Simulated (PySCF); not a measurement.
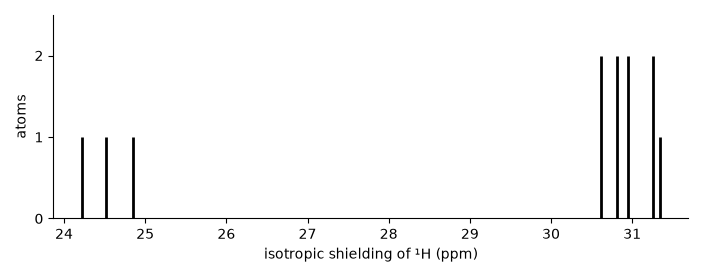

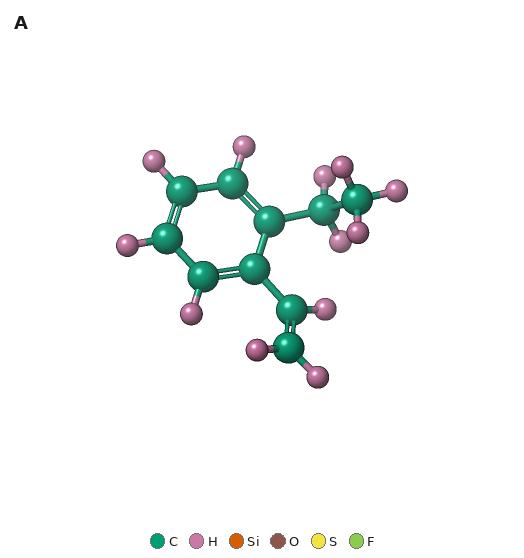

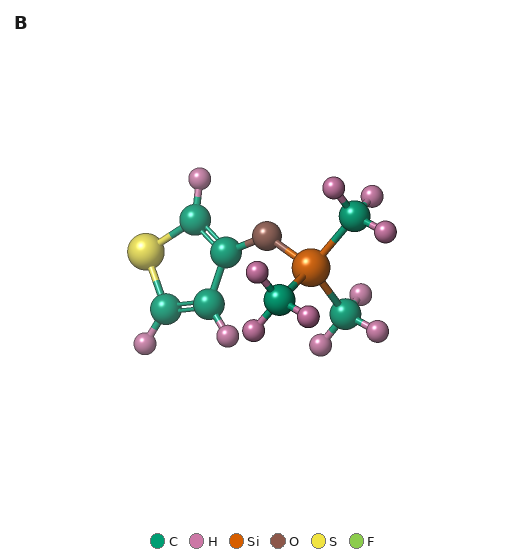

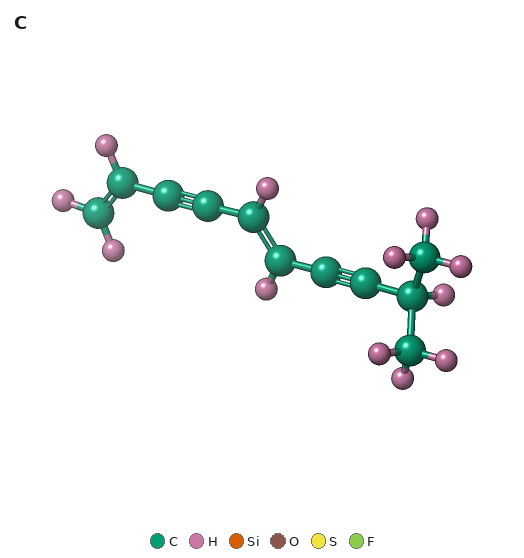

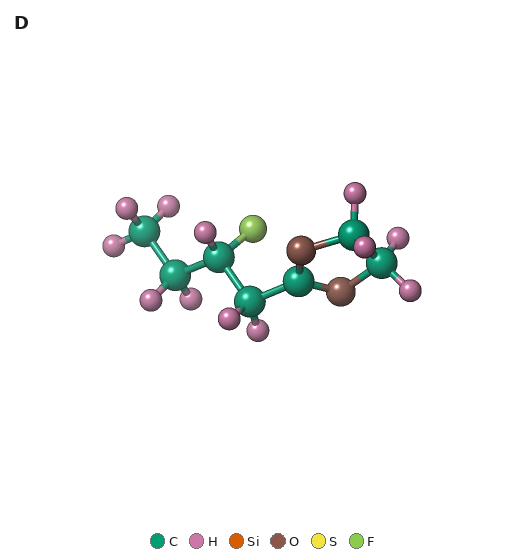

The sticks are computed shieldings of one of the molecules, for one fixed geometry (PBE0-D3(BJ)/def2-SVP) with near-equal lines merged to their mean. Low shielding means a high chemical shift. Method: GIAO PBE0/pcSseg-1 NMR shielding, non-relativistic, IEF-PCM cyclohexane (PySCF 2.14.0).

Question: Match the spectrum to a structure.

Answer: B, `C[Si](C)(C)Oc1ccsc1`. Its 12 H atoms give lines at 24.22, 24.52, 24.85, 30.62 (2 atoms), 30.81 (2 atoms), 30.94 (2 atoms), 31.26 (2 atoms), 31.34 ppm.

Time and hardware: 4 timed runs behind this (PBE0/pcSseg-1 NMR shielding; inputs of 22 to 23 atoms) took 79 s to 2.7 min of wall time each, on one thread (processor not recorded).
